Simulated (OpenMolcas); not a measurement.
# [AlH3]− (SMILES [AlH3-]): a chain of runs

Aim: a single-point energy (UHF/3-21G), then the energy (CASSCF(3,3)/3-21G), then the energy (CASPT2(3,3)/3-21G), then the energy (SC-NEVPT2(3,3)/3-21G), then the energy (MRCI(3,3)/3-21G) of [AlH3]−. 

Program for the calculation: OpenMolcas 26.06.

**1. The system as given**

[AlH3]− has 4 atoms, charge -1, and is taken as a doublet. SMILES: `[AlH3-]`. The Al1–H3 distance was set to 2.949 Å, away from the relaxed value. At this shape a bond of the SMILES string is far longer than usual.

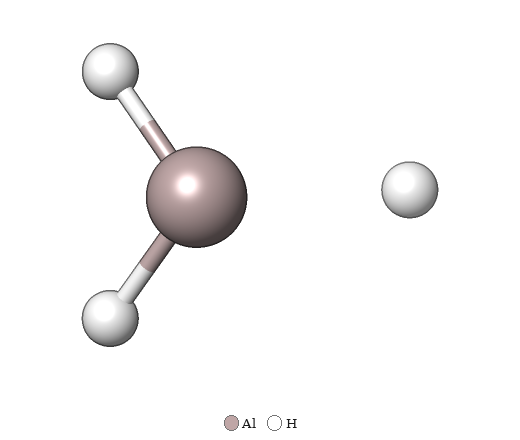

The structure, seen from a chosen angle (aluminium light grey, hydrogen white).

**2. A single-point energy at UHF/3-21G (run 1)**

The input, step1.inp:

```
* AlH3 Hartree-Fock

&GATEWAY
 BasLib = $CurrDir
 Coord
 4
 angstrom
 Al       0.730755       1.309784      -0.575588
 H        1.363735       1.608504       0.956112
 H       -1.350110      -0.683860       0.050500
 H        1.931065       0.328874      -1.236018
 Basis = 3-21G
 Group = NoSym

&SEWARD

&SCF
 UHF
 Charge = -1
 Spin = 2
 Scramble = 0.25
 PrOrbitals = 1 1
```

The basis set 3-21G is read from a file made from the Basis Set Exchange's data (not shown).

Run with:

```bash
$ export MOLCAS_MEM=1860
$ pymolcas step1.inp > step1.log
```

Log:

```text
--- Start Module: gateway ---
[...]
--- Stop Module: gateway /rc=_RC_ALL_IS_WELL_ ---
--- Start Module: seward ---
[...]
      Basis functions           19
--- Stop Module: seward /rc=_RC_ALL_IS_WELL_ ---
--- Start Module: scf ---
[...]
       Convergence after  21 Iterations
[...]
::    Total SCF energy                               -242.1943178197
[...]
      Total spin, S                                     0.6562711337
[...]
      Total electronic charge=   17.000000
      Total            charge=   -1.000000
[...]
      Dipole Moment (debye):
      Origin of the operator (angstrom)=    0.7224    1.2199   -0.5253
                   X=  1.3254E+00               Y=  2.0416E+00               Z= -8.4637E-01           Total=  2.5770E+00
      Center of Charge (angstrom)
[...]
--- Stop Module: scf /rc=_RC_ALL_IS_WELL_ ---
[...]
```

Run time: 1.9 s. Hardware: 1 thread of Arm Neoverse V1, shared host; peak memory 0.37 GiB.

**3. A single-point energy at CASSCF(3,3)/3-21G (run 2)**

The input, step2.inp:

```
&GATEWAY
  BasLib=$CurrDir
  Coord
  4
  angstrom
  Al       0.730755       1.309784      -0.575588
  H        1.363735       1.608504       0.956112
  H       -1.350110      -0.683860       0.050500
  H        1.931065       0.328874      -1.236018
  Basis=3-21G
  Group=NoSym

&SEWARD

&RASSCF
  FileOrb=$CurrDir/step1.UnaOrb
  Spin=2
  Nactel=3 0 0
  Inactive=7
  Ras2=3
  OrbListing=Nothing
```

The basis set 3-21G is read from a file made from the Basis Set Exchange's data (not shown).

Run with:

```bash
$ export MOLCAS_MEM=1860
$ pymolcas step2.inp > step2.log
```

Log:

```text
--- Start Module: gateway ---
[...]
--- Stop Module: gateway /rc=_RC_ALL_IS_WELL_ ---
--- Start Module: seward ---
[...]
      Basis functions           19
--- Stop Module: seward /rc=_RC_ALL_IS_WELL_ ---
--- Start Module: rasscf ---
[...]
      Number of active orbitals                  3
[...]
      Spin quantum number                      0.5
[...]
      Active orbitals                            3
[...]
      Number of CSFs                             8
[...]
      Number of root(s) required                 1
[...]
      Convergence after 10 iterations
[...]
      printout of CI-coefficients larger than  0.05 for root  1
      energy=    -242.215779
      conf/sym  111     Coeff  Weight
             1  2u0   0.95944 0.92052
             5  02u   0.13045 0.01702
             7  u02  -0.07901 0.00624
             8  0u2   0.23374 0.05464
      Natural orbitals and occupation numbers for root  1
      sym 1:   1.849929   1.010137   0.139934
      ************************************************************************************************************************
      *                                                    Final results                                                     *
[...]
::    RASSCF root number  1 Total energy:   -242.21577886
[...]
      Total electronic charge=   17.000000
      Total            charge=   -1.000000
[...]
      Dipole Moment (debye):
      Origin of the operator (angstrom)=    0.7224    1.2199   -0.5253
                   X=  1.2938E+00               Y=  2.9665E+00               Z= -1.3947E+00           Total=  3.5241E+00
      Center of Charge (angstrom)
[...]
--- Stop Module: rasscf /rc=_RC_ALL_IS_WELL_ ---
[...]
```

It took 1.8 s on 1 thread of Arm Neoverse V1, shared host; peak memory 0.37 GiB.

**4. The energy at CASPT2(3,3)/3-21G (run 3)**

The input, step3.input:

```
* AlH3 CASPT2

&gateway
  baslib = $CurrDir
  coord
  4
  angstrom
  Al       0.730755       1.309784      -0.575588
  H        1.363735       1.608504       0.956112
  H       -1.350110      -0.683860       0.050500
  H        1.931065       0.328874      -1.236018
  basis = 3-21G
  group = NoSym

&seward

&rasscf
  fileorb = $CurrDir/step2.RasOrb
  spin = 2
  nactel = 3 0 0
  inactive = 7
  ras2 = 3
  orblisting = Nothing

&caspt2
  imaginary = 0.1
  frozen = 5
```

The basis set 3-21G is read from a file made from the Basis Set Exchange's data (not shown).

Run with:

```bash
$ export MOLCAS_MEM=1860
$ pymolcas step3.input > step3.log
```

Log:

```text
--- Start Module: gateway ---
[...]
--- Stop Module: gateway /rc=_RC_ALL_IS_WELL_ ---
[...]
      Basis functions           19
[...]
--- Start Module: rasscf ---
[...]
      Number of active orbitals                  3
[...]
      Spin quantum number                      0.5
[...]
      Active orbitals                            3
[...]
      Number of CSFs                             8
[...]
      Number of root(s) required                 1
[...]
      Convergence after  4 iterations
[...]
      printout of CI-coefficients larger than  0.05 for root  1
      energy=    -242.215779
      conf/sym  111     Coeff  Weight
             1  2u0   0.95944 0.92053
             5  02u   0.13045 0.01702
             7  u02  -0.07901 0.00624
             8  0u2   0.23374 0.05463
      Natural orbitals and occupation numbers for root  1
      sym 1:   1.849935   1.010136   0.139928
      ************************************************************************************************************************
      *                                                    Final results                                                     *
[...]
::    RASSCF root number  1 Total energy:   -242.21577886
[...]
      Total electronic charge=   17.000000
      Total            charge=   -1.000000
[...]
      Dipole Moment (debye):
      Origin of the operator (angstrom)=    0.7224    1.2199   -0.5253
                   X=  1.2939E+00               Y=  2.9664E+00               Z= -1.3947E+00           Total=  3.5240E+00
      Center of Charge (angstrom)
[...]
--- Stop Module: rasscf /rc=_RC_ALL_IS_WELL_ ---
--- Start Module: caspt2 ---
[...]
      E2 (Variational):          -0.0336978510
      Total energy:            -242.2494767158
[...]
      Reference weight:           0.97994
[...]
::    CASPT2 Root  1     Total energy:   -242.24947672
[...]
--- Stop Module: caspt2 /rc=_RC_ALL_IS_WELL_ ---
[...]
```

It took 1.8 s on 1 thread of Arm Neoverse V1, shared host; peak memory 0.37 GiB.

**5. A single-point energy at SC-NEVPT2(3,3)/3-21G (run 4)**

The input, step4.inp:

```
* AlH3 NEVPT2
>>> EXPORT MOLCAS_PRINT=2

&GATEWAY
  BasLib=$CurrDir
  Coord
  4
  angstrom
  Al       0.730755       1.309784      -0.575588
  H        1.363735       1.608504       0.956112
  H       -1.350110      -0.683860       0.050500
  H        1.931065       0.328874      -1.236018
  Basis=3-21G
  Group=NoSym

&SEWARD

&RASSCF
  FileOrb=$CurrDir/step2.RasOrb
  Spin=2
  Nactel=3 0 0
  Inactive=7
  Ras2=3
  OrbListing=Nothing

&CASPT2
  SC-NEVPT2
  Frozen=5
```

The basis set 3-21G is read from a file made from the Basis Set Exchange's data (not shown).

Run with:

```bash
$ export MOLCAS_MEM=1860
$ pymolcas step4.inp > step4.log
```

Log:

```text
--- Start Module: gateway ---
[...]
--- Stop Module: gateway /rc=_RC_ALL_IS_WELL_ ---
[...]
      Basis functions           19
[...]
--- Start Module: rasscf ---
[...]
      Number of active orbitals                  3
[...]
      Spin quantum number                      0.5
[...]
      Active orbitals                            3
[...]
      Number of CSFs                             8
[...]
      Number of root(s) required                 1
[...]
      Convergence after  4 iterations
[...]
      printout of CI-coefficients larger than  0.05 for root  1
      energy=    -242.215779
      conf/sym  111     Coeff  Weight
             1  2u0   0.95944 0.92053
             5  02u   0.13045 0.01702
             7  u02  -0.07901 0.00624
             8  0u2   0.23374 0.05463
      Natural orbitals and occupation numbers for root  1
      sym 1:   1.849935   1.010136   0.139928
      ************************************************************************************************************************
      *                                                    Final results                                                     *
[...]
::    RASSCF root number  1 Total energy:   -242.21577886
[...]
      Total electronic charge=   17.000000
      Total            charge=   -1.000000
[...]
      Dipole Moment (debye):
      Origin of the operator (angstrom)=    0.7224    1.2199   -0.5253
                   X=  1.2939E+00               Y=  2.9664E+00               Z= -1.3947E+00           Total=  3.5240E+00
      Center of Charge (angstrom)
[...]
--- Stop Module: rasscf /rc=_RC_ALL_IS_WELL_ ---
--- Start Module: caspt2 ---
[...]
      E2 (Variational):          -0.0334857407
[...]
      E2 (Variational):          -0.0334270145
      Total energy:            -242.2492058793
[...]
      Reference weight:           0.97999
[...]
::    SC-NEVPT2 Root  1     Total energy:   -242.24920588
[...]
```

Run time: 1.8 s. Hardware: 1 thread of Arm Neoverse V1, shared host; peak memory 0.37 GiB.

**6. The energy at MRCI(3,3)/3-21G (run 5)**

The input, step5.inp:

```
&GATEWAY
BasLib = $CurrDir
Coord
4
angstrom
Al       0.730755       1.309784      -0.575588
H        1.363735       1.608504       0.956112
H       -1.350110      -0.683860       0.050500
H        1.931065       0.328874      -1.236018
Basis = 3-21G
Group = NoSym
&SEWARD
&RASSCF
FileOrb = $CurrDir/step2.RasOrb
Spin = 2
Nactel = 3 0 0
Inactive = 7
Ras2 = 3
OrbListing = Nothing
&MOTRA
LumOrb
Frozen = 5
&GUGA
Electrons = 7
Spin = 2
Inactive = 2
Active = 3
CIAll = 1
&MRCI
SDCI
```

The basis set 3-21G is read from a file made from the Basis Set Exchange's data (not shown).

Run with:

```bash
$ export MOLCAS_MEM=1860
$ pymolcas step5.inp > step5.log
```

Log:

```text
--- Start Module: gateway ---
[...]
--- Stop Module: gateway /rc=_RC_ALL_IS_WELL_ ---
[...]
      Basis functions           19
[...]
      Number of active orbitals                  3
[...]
      Spin quantum number                      0.5
[...]
      Active orbitals                            3
[...]
      Number of CSFs                             8
[...]
      Number of root(s) required                 1
[...]
      Convergence after  4 iterations
[...]
      printout of CI-coefficients larger than  0.05 for root  1
      energy=    -242.215779
      conf/sym  111     Coeff  Weight
             1  2u0   0.95944 0.92053
             5  02u   0.13045 0.01702
             7  u02  -0.07901 0.00624
             8  0u2   0.23374 0.05463
      Natural orbitals and occupation numbers for root  1
      sym 1:   1.849935   1.010136   0.139928
      ************************************************************************************************************************
      *                                                    Final results                                                     *
[...]
::    RASSCF root number  1 Total energy:   -242.21577886
[...]
      Dipole Moment (debye):
      Origin of the operator (angstrom)=    0.7224    1.2199   -0.5253
                   X=  1.2939E+00               Y=  2.9664E+00               Z= -1.3947E+00           Total=  3.5240E+00
      Center of Charge (angstrom)
[...]
       (But an ACPF correction will be computed)
       USE THE DEFAULT ACPF G-VALUE GFAC=  0.28571428571428570
[...]
                      CI ENERGY:  -242.26388497
[...]
                ACPF CORRECTION:    -0.00162435
[...]
      Total electronic charge=   17.000000
      Total            charge=   -1.000000
[...]
     ACPF CORRECTION:     -0.00162435
[...]
  CI State   1     Total energy:   -242.26388497     QDav:     -0.00230523     QACPF:     -0.00162435
[...]
```

It took 1.9 s on 1 thread of Arm Neoverse V1, shared host; peak memory 0.37 GiB.

**7. What came out**

```
                                            quantity          value
                      run 1, UHF/3-21G: total energy  -242.19432 Eh
run 1, UHF/3-21G: HOMO energy (highest over α and β)       -1.15 eV
 run 1, UHF/3-21G: LUMO energy (lowest over α and β)        5.91 eV
                              run 1, UHF/3-21G: ⟨S²⟩          1.087
              run 2, CASSCF(3,3)/3-21G: total energy  -242.21578 Eh
              run 3, CASPT2(3,3)/3-21G: total energy  -242.24948 Eh
           run 4, SC-NEVPT2(3,3)/3-21G: total energy  -242.24921 Eh
                run 5, MRCI(3,3)/3-21G: total energy  -242.26388 Eh
```

What this shows: ⟨S²⟩ (run 1, UHF/3-21G) is 1.09 where a pure doublet has 0.75: the reference is spin-contaminated. Mulliken charges (run 2, CASSCF(3,3)/3-21G) run from -0.31 on H2 to -0.16 on Al1; they depend strongly on the basis. Mulliken charges (run 5, MRCI(3,3)/3-21G) of the CASSCF density run from -0.31 on H2 to -0.16 on Al1; they depend strongly on the basis.
